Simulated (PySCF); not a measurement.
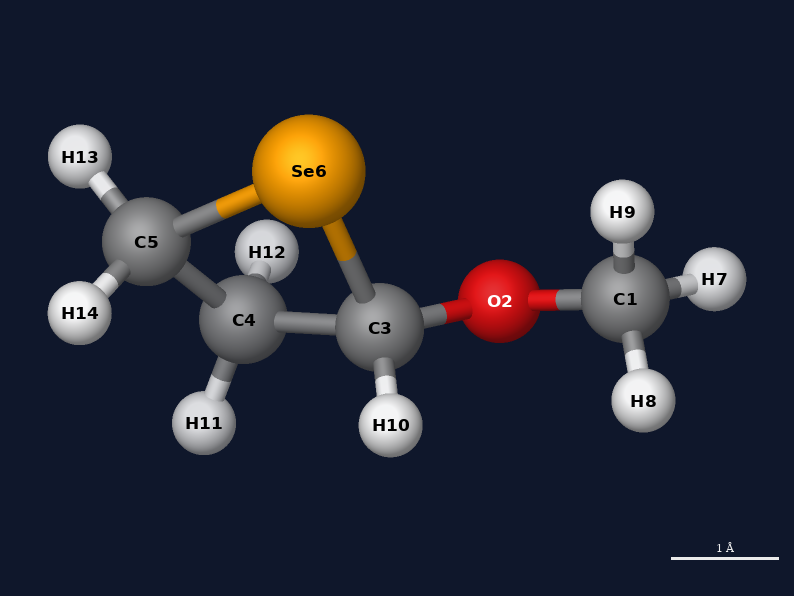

Numbered structure. Computed geometry: PBE0-D3(BJ)/def2-SVP optimisation. No frequency run is at hand to confirm it as a minimum.

How are the neighbours of atom 2 arranged?

Answer. O2 has 2 neighbours (C1 at 1.40, C3 at 1.37 Å); the arrangement is bent.

How are the neighbours of atom 6 arranged?

Answer. Se6 has 2 neighbours (C3 at 2.03, C5 at 1.98 Å); the arrangement is bent.

What is the geometry at C1?

Answer. C1 has 4 neighbours (O2 at 1.40, H7 at 1.10, H8 at 1.11, H9 at 1.11 Å); the arrangement is tetrahedral.

How are the neighbours of atom 4 arranged?

Answer. C4 has 4 neighbours (C3 at 1.52, C5 at 1.53, H11 at 1.10, H12 at 1.10 Å); the arrangement is tetrahedral.

What is the dihedral angle C3–C4–C5–Se6?

Answer. 18° in size, that is syn (eclipsed).

Time and hardware: the PBE0-D3(BJ)/def2-SVP geometry optimisation behind this (14 atoms in its input) took 37 s of wall time on one thread (processor not recorded).
